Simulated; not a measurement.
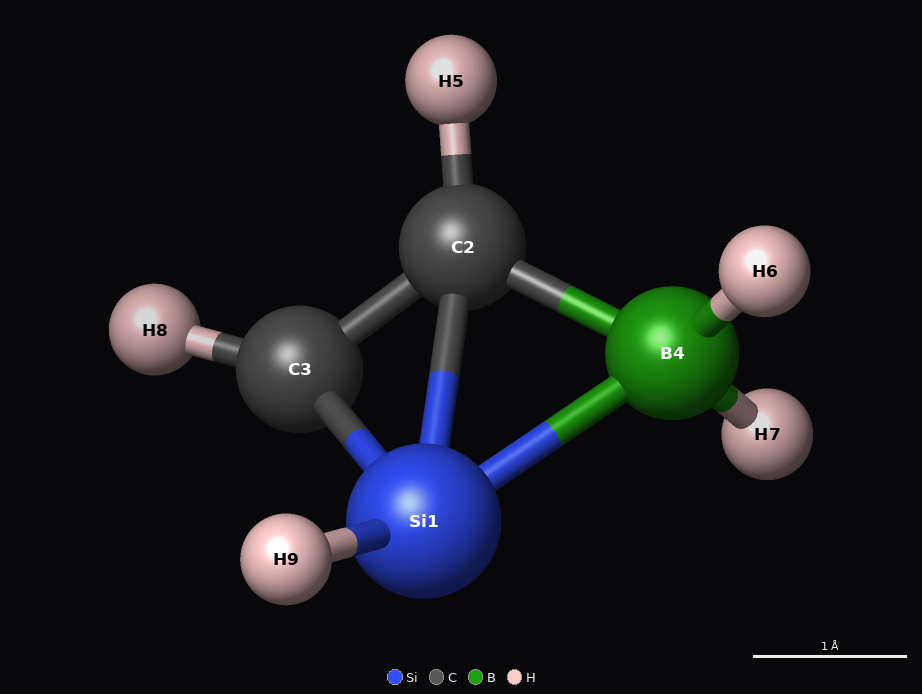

The view is orthographic, and the bar gives the scale. The computed structure is the end point of a PBE0-D4/def2-TZVP optimisation. No frequency run is at hand to confirm it as a minimum.

Give an XYZ file in the frame of the picture: x to the right, y up, z towards the viewer, origin at the mean of the atomic positions.

```xyz
9
C2H5BSi
Si  -0.34  -1.11   0.56
C   -0.09   0.68  -0.42
C   -1.15  -0.11  -0.69
B    1.29  -0.01   0.12
H   -0.16   1.78  -0.44
H    1.89   0.53   1.01
H    1.91  -0.54  -0.76
H   -2.10   0.15  -1.14
H   -1.24  -1.36   1.74
```

The PBE0-D4/def2-TZVP run behind this (9 atoms in its input) took 36 s of wall time on 2 threads of Arm Neoverse V1. The host was shared with other jobs. The program was a development build.
